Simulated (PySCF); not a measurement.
# One shape, several levels: CH9BSi2 (SMILES B[SiH](C)[SiH3])

Aim: a comparison of 6 runs (HF/aug-cc-pVDZ, BLYP/3-21G, B3LYP/6-31G*, PBE0/def2-SVP, TPSSh/def2-SVP) of CH9BSi2. Input form: a Python script.

The results are computed with PySCF 2.14.0.

**1. The system as given**

CH9BSi2 has 13 atoms, charge 0, and is taken as a singlet. SMILES: `B[SiH](C)[SiH3]`. The shape is that of a PBE0-D4/def2-TZVP optimisation.

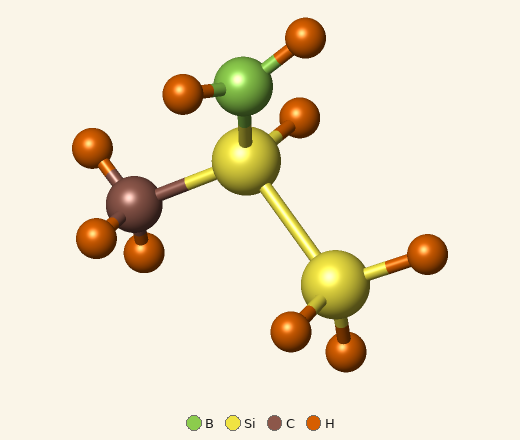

Viewed from a chosen angle; boron green, silicon yellow, carbon brown, hydrogen orange.

**2. Energy and forces at HF/aug-cc-pVDZ (run 1)**

Input file run.py:

```python
import pyscf.grad
from pyscf import gto, scf

mol = gto.M(
    atom='''
B      1.589100     1.109300    -0.655900
Si     0.000600     0.550700     0.397000
C      0.278800    -0.734700     1.742800
Si    -1.324500    -0.383900    -1.317800
H      1.582700     2.130900    -1.278400
H      2.535600     0.387900    -0.788000
H     -0.788600     1.700800     0.928700
H     -0.669300    -1.085300     2.155500
H      0.870000    -0.315400     2.560100
H      0.818600    -1.595700     1.342500
H     -1.655100     0.624400    -2.360200
H     -0.621300    -1.521800    -1.972200
H     -2.596200    -0.902000    -0.739500
''',
    max_memory=1860,
    basis='aug-cc-pvdz',
    charge=0,
    verbose=3,
)

mf = scf.RHF(mol)
mf.conv_tol = 1e-10
mf.kernel()
if not mf.converged:
    mf = mf.newton().run(mf.mo_coeff, mf.mo_occ)

etot = mf.e_tot
print('E = %.10f Eh' % etot)
grad = mf.Gradients().kernel()
mf.analyze()
```

Launch:

```console
$ OMP_NUM_THREADS=1 python run.py
```

The program printed:

```text
converged SCF energy = -645.62690426248
[... 22 lines left out ...]
MO #13  energy= -0.951373264693911 occ= 2
[... 20 lines left out ...]
MO #34  energy= 0.0835794170536062 occ= 0
[... 20 lines left out ...]
MO #55  energy= 0.235231522015356  occ= 0
[... 20 lines left out ...]
MO #76  energy= 0.451687878115096  occ= 0
[... 20 lines left out ...]
MO #97  energy= 0.626747228201372  occ= 0
[... 20 lines left out ...]
MO #118 energy= 0.888951081880743  occ= 0
[... 20 lines left out ...]
MO #139 energy= 1.38518276908461   occ= 0
[... 20 lines left out ...]
MO #160 energy= 2.12270577497901   occ= 0
[... 20 lines left out ...]
MO #181 energy= 2.99282210369108   occ= 0
[... 14 lines left out ...]
Dipole moment(X, Y, Z, Debye):  0.57670, -0.15816,  0.88923
```

It took 75 s on 1 thread of Intel Xeon at 2.70GHz, shared host; peak memory 1.1 GiB.

**3. Energy and gradient at BLYP/3-21G (run 2)**

Input file input.xyz:

```xyz
13

B      1.589100     1.109300    -0.655900
Si     0.000600     0.550700     0.397000
C      0.278800    -0.734700     1.742800
Si    -1.324500    -0.383900    -1.317800
H      1.582700     2.130900    -1.278400
H      2.535600     0.387900    -0.788000
H     -0.788600     1.700800     0.928700
H     -0.669300    -1.085300     2.155500
H      0.870000    -0.315400     2.560100
H      0.818600    -1.595700     1.342500
H     -1.655100     0.624400    -2.360200
H     -0.621300    -1.521800    -1.972200
H     -2.596200    -0.902000    -0.739500
```

Input file run.py:

```python
# B[SiH](C)[SiH3]
from pyscf import gto, dft

mol = gto.Mole()
mol.atom = 'input.xyz'
mol.charge = 0
mol.verbose = 3
mol.basis = '3-21g'
mol.max_memory = 1860
mol.build()

calc0 = dft.RKS(mol, xc='blyp')
calc0.grids.level = 5
calc0.conv_tol = 1e-10
calc0.kernel()
if not calc0.converged:
    calc0 = calc0.newton().run(calc0.mo_coeff, calc0.mo_occ)

energy = calc0.e_tot
print('E = %.10f Eh' % energy)
grad = calc0.nuc_grad_method().kernel()
dip = calc0.dip_moment()
pop, q = calc0.mulliken_pop()
```

Launch:

```console
$ OMP_NUM_THREADS=1 python run.py
```

The program printed:

```text
converged SCF energy = -643.786862836748
[... 9 lines left out ...]
Dipole moment(X, Y, Z, Debye):  0.15384, -0.44113,  0.82630
[... 76 lines left out ...]
charge of   12H =     -0.07007
```

Wall time 34 s (1 thread of Intel Xeon at 2.70GHz, shared host); peak memory 0.63 GiB.

Runs 3 to 5 aren't shown in full; the table further down has their settings and results.

**4. Energy and forces at TPSSh/def2-SVP (run 6)**

Input file job.py:

```python
import pyscf.grad
from pyscf import gto, dft

molecule = gto.M(
    atom='''
B    1.589100   1.109300  -0.655900
Si   0.000600   0.550700   0.397000
C    0.278800  -0.734700   1.742800
Si  -1.324500  -0.383900  -1.317800
H    1.582700   2.130900  -1.278400
H    2.535600   0.387900  -0.788000
H   -0.788600   1.700800   0.928700
H   -0.669300  -1.085300   2.155500
H    0.870000  -0.315400   2.560100
H    0.818600  -1.595700   1.342500
H   -1.655100   0.624400  -2.360200
H   -0.621300  -1.521800  -1.972200
H   -2.596200  -0.902000  -0.739500
''',
    max_memory=1860,
    basis='def2-svp',
    spin=0,
    verbose=3,
    charge=0,
)

mf = dft.RKS(molecule, xc='tpssh')
mf.grids.level = 5
mf.conv_tol = 1e-10
mf.kernel()
if not mf.converged:
    mf = mf.newton().run(mf.mo_coeff, mf.mo_occ)

energy = mf.e_tot
print('Final energy', energy)
grad = mf.Gradients().kernel()
mf.analyze()
```

Launch:

```console
$ OMP_NUM_THREADS=1 python job.py
```

The program printed:

```text
converged SCF energy = -647.145622725631
[... 14 lines left out ...]
MO #5   energy= -5.21611642569753  occ= 2
[... 12 lines left out ...]
MO #18  energy= -0.395559050731454 occ= 2
[... 12 lines left out ...]
MO #31  energy= 0.0851786549966396 occ= 0
[... 12 lines left out ...]
MO #44  energy= 0.330626358410331  occ= 0
[... 12 lines left out ...]
MO #57  energy= 0.600528306628362  occ= 0
[... 12 lines left out ...]
MO #70  energy= 0.946623732096948  occ= 0
[... 12 lines left out ...]
MO #83  energy= 1.54677318069487   occ= 0
[... 12 lines left out ...]
MO #96  energy= 1.98251778125025   occ= 0
[... 12 lines left out ...]
MO #109 energy= 2.95785107034504   occ= 0
[... 14 lines left out ...]
Dipole moment(X, Y, Z, Debye):  0.32858, -0.34385,  0.83729
```

It took 98 s on 1 thread of Intel Xeon at 2.70GHz, shared host; peak memory 1.1 GiB.

**5. The series**

```csv
run,level,integration grid,Cartesian functions,energy (Eh),dipole moment (D),HOMO energy (eV),LUMO energy (eV),wall time
1,HF/aug-cc-pVDZ,–,no,-645.626904,1.07,-10.05,0.72,75 s
2,BLYP/3-21G,5,no,-643.786863,0.95,-6.44,-2.80,34 s
3,B3LYP/6-31G* (spherical functions),5,no,-647.326229,1.02,-7.29,-2.20,44 s
4,B3LYP/6-31G* (Cartesian functions),5,yes,-647.331091,1.01,-7.29,-2.19,56 s
5,PBE0/def2-SVP,5,no,-646.744580,0.95,-7.64,-2.31,72 s
6,TPSSh/def2-SVP,5,no,-647.145623,0.96,-7.11,-2.67,98 s
```

**6. Results**

| quantity | value |
| --- | --- |
| run 6: total energy | -647.14562 Eh |
| run 6: dipole moment | 0.96 D |
| run 6: HOMO energy | -7.11 eV |
| run 6: LUMO energy | -2.67 eV |
| run 6: HOMO–LUMO gap | 4.45 eV |
| run 6: largest force on an atom | 0.335 eV/Å |

In words: The dipole moment (its size) runs from 0.95 D (BLYP/3-21G) to 1.07 D (HF/aug-cc-pVDZ). The two ends differ in method and basis. The HOMO–LUMO gap runs from 3.64 eV (BLYP/3-21G) to 10.77 eV (HF/aug-cc-pVDZ). Totals of different functionals can't be ranked against each other. All runs together took 6.3 min, the longest 98 s.
